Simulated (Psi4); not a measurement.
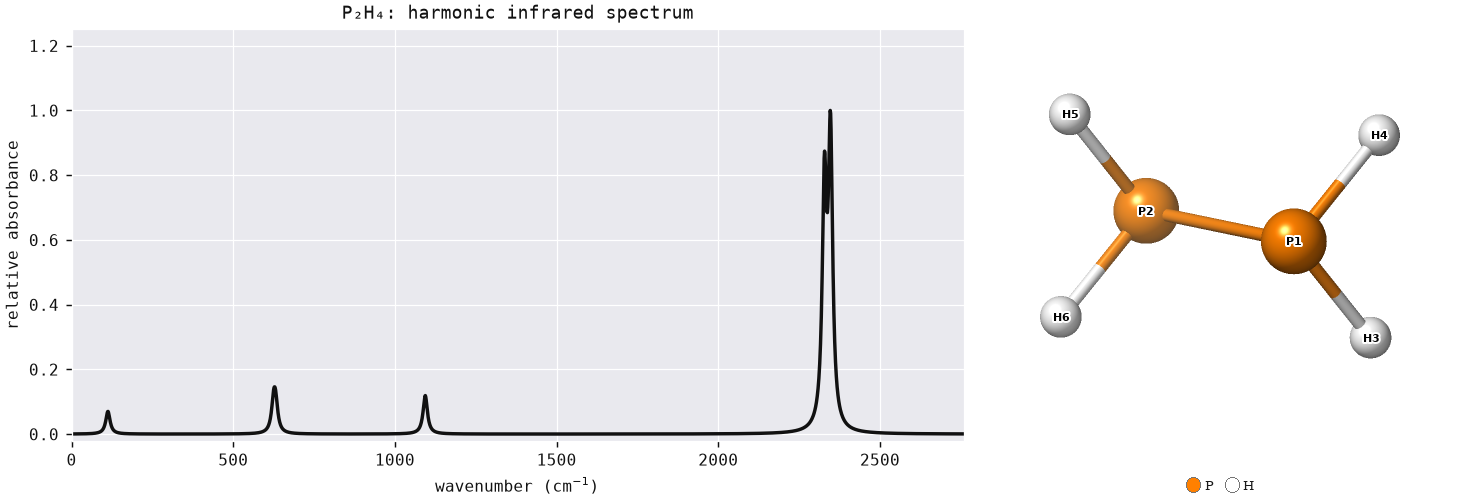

Infrared spectrum of P₂H₄, SMILES PP. Unscaled harmonic wavenumbers and double-harmonic intensities, PBE/6-31G(d) in Psi4, at a geometry relaxed at this level, isolated molecule. Lorentzian lines of 16 cm⁻¹ full width. Close modes add up in the curve.

### Which lines are the most intense?

2347.0 cm⁻¹ (159.1 km/mol), 2328.3 cm⁻¹ (131.8 km/mol) and 1093.8 cm⁻¹ (21.4 km/mol).

### List the modes.

```csv
cm⁻¹,km/mol
112.6,12.6
423.0,0.0
625.2,15.9
631.3,14.2
860.3,0.0
905.0,0.0
1090.8,0.0
1093.8,21.4
2320.0,0.0
2328.3,131.8
2331.9,0.0
2347.0,159.1
```

Caveats: double-zeta basis.

Timing: the Psi4 run behind this (6 atoms in its input) needed 69 s of wall time on one thread of Intel Xeon 6975P-C (Granite Rapids). The host was shared, so the time is rough.
